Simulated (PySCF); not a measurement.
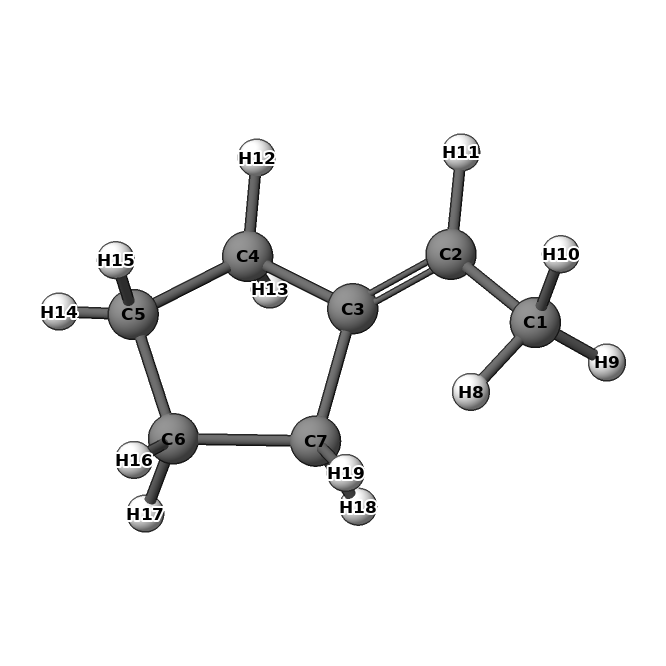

The questions are on isotropic NMR shieldings of the H atoms. Geometry: a frame of a GFN2-xTB molecular-dynamics simulation, not a minimum. Properties computed with GIAO PBE0/pcSseg-1 NMR shielding, non-relativistic, gas phase (PySCF 2.14.0).

Give the isotropic NMR shieldings of the H atoms atom by atom.

```
atom  σ (ppm)
  H8    28.00
  H9    29.36
 H10    27.75
 H11    25.03
 H12    29.40
 H13    29.58
 H14    30.63
 H15    30.07
 H16    30.30
 H17    29.14
 H18    29.50
 H19    26.83
```

The PBE0/pcSseg-1 NMR shielding run behind this (19 atoms in its input) took 62 s on one thread (processor not recorded).
